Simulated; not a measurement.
## Run report: C3H4BrF, single-point calculation

- system: C3H4BrF, SMILES FCC=CBr
- method: RKS wPBEh/6-31G

The geometry was changed on purpose from one at this level: PBE0-D4/def2-TZVP.

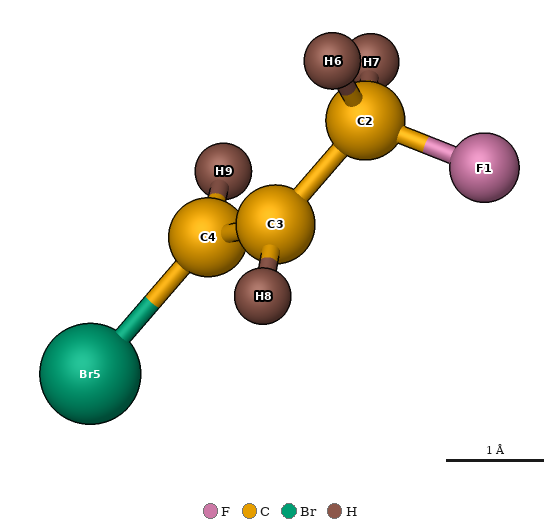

*The input geometry (ball-and-stick view, seen at a tilt; atoms are numbered from 1 in the order of the input).*

Bond lengths as drawn: Br–C 1.91 Å, C–C 1.30 to 1.44 Å, C–F 1.37 Å and C–H 1.03 to 1.17 Å.

Input file
```yaml
crystal:
  periodic: [true, true, true]
  atoms:
    - {symbol: F, position_ang: [-1.122726, -1.788824, 0.454581]}
    - {symbol: C, position_ang: [-0.914689, -0.438683, 0.510086]}
    - {symbol: C, position_ang: [0.019686, -0.039203, -0.505677]}
    - {symbol: C, position_ang: [1.100026, 0.628404, -0.206922]}
    - {symbol: Br, position_ang: [2.436624, 1.161350, -1.457595]}
    - {symbol: H, position_ang: [-1.889009, 0.059994, 0.289212]}
    - {symbol: H, position_ang: [-0.619033, -0.159603, 1.460002]}
    - {symbol: H, position_ang: [-0.125824, -0.299748, -1.536554]}
    - {symbol: H, position_ang: [1.409971, 0.854353, 0.894393]}
basis:
  gaussian: {orbitals: 6-31G, nuclear_model: gaussian}
hamiltonian: {xc: {name: wPBEh}}
accuracy: high
scf: {lower_state_search: off}
output: {forces: true}
```

Run on 4 threads of AMD EPYC, 23 GiB of memory available, shared host.

Launch command:
```bash
dft run in.yaml --threads 4 --pin off --events-out ev --progress --plain --max-ram 10444MiB
```

Output
```
Error: YAML parse error: error: line 2 column 3: crystal: missing field `lattice` (a structure is typed as `lattice` and `atoms`, a molecule's as `atoms` in Å alone, or read from a run's directory, `checkpoint`)
 --> <input>:2:3
  |
1 | crystal:
2 |   periodic: [true, true, true]
  |   ^ crystal: missing field `lattice` (a structure is typed as `lattice` and `atoms`, a molecule's as `atoms` in Å alone, or read from a run's directory, `checkpoint`)
3 |   atoms:
4 |     - {symbol: F, position_ang: [-1.122726, -1.788824, 0.454581]}
  |
```

What the run reported

- outcome: refused by the program

What went wrong

This input holds a deliberate fault: periodic. The program refused the input: “YAML parse error: error: line 2 column 3: crystal: missing field `lattice` (a structure is typed as `lattice` and `atoms`, a molecule's as `atoms` in Å alone, or read from a run's directory, `checkpoint`) --> <input>:2:3 | 1 | crystal: 2 | periodic: [true, true, true] | ^ crystal: missing field `lattice` (a structure …”

The run behind this (9 atoms in its input) lasted 0.05 s of wall time on 4 threads of AMD EPYC 7B13. The machine was shared with other jobs. The program was a development build.
